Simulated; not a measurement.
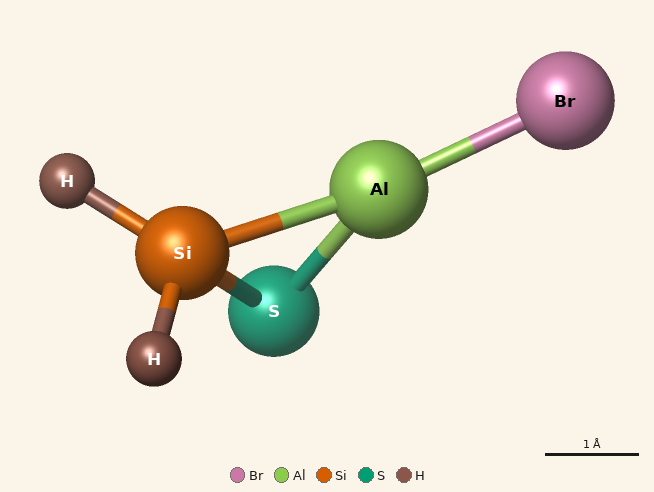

Starting geometry of the run.

Input file:

```yaml
crystal:
  periodic: [false, false, false]
  atoms:
    - {symbol: Br, position_ang: [0.156763, -3.320549, 1.109549]}
    - {symbol: Al, position_ang: [-0.020366, -1.240415, 0.323262]}
    - {symbol: Si, position_ang: [0.241335, 1.017908, -0.068206]}
    - {symbol: S, position_ang: [-1.204316, -0.234422, -1.178329]}
    - {symbol: H, position_ang: [1.281014, 1.614440, -0.945846]}
    - {symbol: H, position_ang: [-0.412332, 2.099036, 0.713372]}
basis:
  gaussian: {orbitals: def2-SVP}
hamiltonian: {xc: {name: r2SCAN}}
md: {timestep: 0.5 fs, n_steps: 30, ensemble: nvt_langevin, temperature: 700, initial_velocities: maxwell_boltzmann, friction: 0.01, seed: 774}
```

It was started with:

```sh
dft run in.yaml --threads 2 --pin off --events-out ev --progress --plain --max-ram 4352MiB
```

What the program printed (its end):

```
mean field -95372.54237153 eV, -3504.8762863228 hartree, gradient 2.3e-5 eV, S^2 0.000000; 1 other end points of the search recorded, 0 dependent functions left out
the calculation of the forces begins
reference -95372.54238127 eV, -3504.8762866807 hartree; 40, 40 occupied and 56, 56 virtual orbitals, 1055 factors
md step    30: t =    15.00 fs  T =   118.3 K  F+E_penalty+E_count = -95372.54237153 eV  E_kin = 0.091763 eV  (30 SCF iters)
Total energy: -95372.54238127 eV, -3504.8762866807 hartree
Atom 0 at     0.146309    -3.334630     1.115074 Å, force    -0.082953     0.728652    -0.162020 eV/Å
Atom 1 at    -0.055101    -1.165511     0.378233 Å, force     0.262463    -1.459305    -0.405461 eV/Å
Atom 2 at     0.295075     1.043316    -0.048478 Å, force    -0.799826    -0.416794     0.337485 eV/Å
Atom 3 at    -1.179960    -0.252556    -1.267518 Å, force     0.433644     0.451089     0.741221 eV/Å
Atom 4 at     1.062509     2.040825    -0.790689 Å, force     0.413817     0.153777    -0.348407 eV/Å
Atom 5 at    -0.379391     1.681512     1.116027 Å, force    -0.227146     0.542581    -0.162818 eV/Å
Dipole moment:     0.244726     0.188332     0.228782 e Å
```

Self-consistency was reached.

The run behind this (6 atoms in its input) needed 65 s on 2 threads of Intel Xeon 6975P-C. The host was shared, and the program was a development build.
